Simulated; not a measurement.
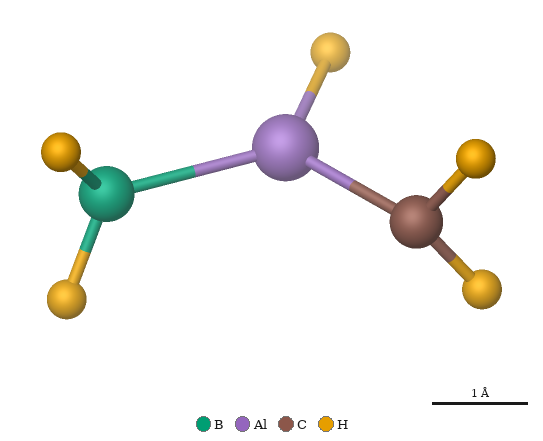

Starting structure of CH5AlB (charge −1). The picture is a ball-and-stick view, seen from a free direction.

The run was meant to prepare an end point of a later path (inversion) calculation, from a guessed geometry; whether the relaxed structure still is that end point isn't judged here.

The calculation used RKS PBE/def2-TZVP.

Input file:
```yaml
crystal:
  periodic: [false, false, false]
  atoms:
    - { symbol: B, position_ang: [-0.93581, 1.06464, -0.88863] }
    - { symbol: Al, position_ang: [0.40765, 0.57075, 0.52677] }
    - { symbol: C, position_ang: [0.7929, -1.27772, 0.70048] }
    - { symbol: H, position_ang: [-2.10205, 0.80788, -0.7274] }
    - { symbol: H, position_ang: [-0.64762, 0.97938, -2.05583] }
    - { symbol: H, position_ang: [1.20274, 1.59596, 1.54816] }
    - { symbol: H, position_ang: [0.49846, -1.78945, 1.6357] }
    - { symbol: H, position_ang: [1.8167, -1.62329, 0.46174] }
total_charge: -1
basis:
  gaussian: { orbitals: def2-TZVP }
hamiltonian:
  xc: pbe
relax:
  f_tol: 0.015
  max_steps: 40
output:
  orbitals: {}
```

Run as
```bash
dft run input.yaml --threads 2 --pin off --max-ram 3072MiB --backend cpu --events-out ev --progress --plain --runs-dir out
```

Where does the relaxation end?

The energy falls by 55.1 kcal/mol in 17 accepted moves (18 points after the start). The largest force component goes from 1 to 0.01 eV/Å. The line search rejected the trial step at point 16 of the run, counted from 0. The largest move after the best rigid fit is that of B1, 1.09 Å. Largest moves by element: B 1.09 Å, Al 1.03 Å, H 0.95 Å, C 0.89 Å. Near-neighbour distances that change, for instance: B1–C3 3.317 → 1.487 Å, Al2–C3 1.896 → 2.347 Å, B1–Al2 2.013 → 2.387 Å, Al2–H6 1.651 → 1.689 Å. New bonds form: B1–C3 (3.32 → 1.49 Å). Bond angles that change, for instance: B1–Al2–C3 116.1° → 36.6°, C3–Al2–H6 116.8° → 80.2°, Al2–B1–H4 120.0° → 102.0°.

The structure at the end:

```xyz
8

B    -0.6202    0.0420   -0.6774
Al    0.5082    1.5629    0.7757
C     0.2909   -0.7084    0.2276
H    -1.7892    0.2370   -0.3900
H    -0.2583    0.4262   -1.7768
H     1.5945    0.8936    1.8820
H    -0.0167   -1.1452    1.1867
H     1.3238   -0.9800   -0.0267
```

The end point in the same view:

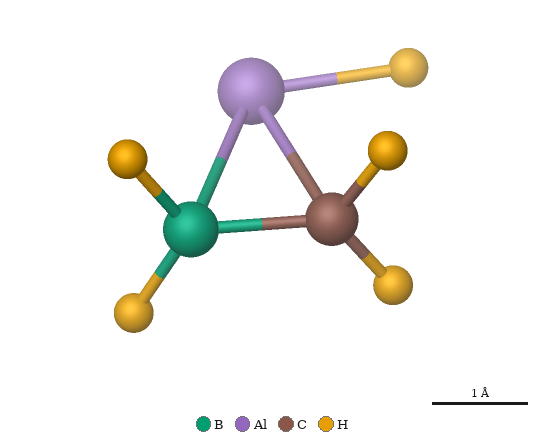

Limits of the set-up: the basis has no diffuse functions, which an anion needs.

Time and hardware: the PBE/def2-TZVP relaxation behind this (8 atoms in its input) took 30 s of wall time on 2 threads of Arm Neoverse V2, with a peak memory of 0.2 GiB. The host was shared with other jobs. The program was a development build.
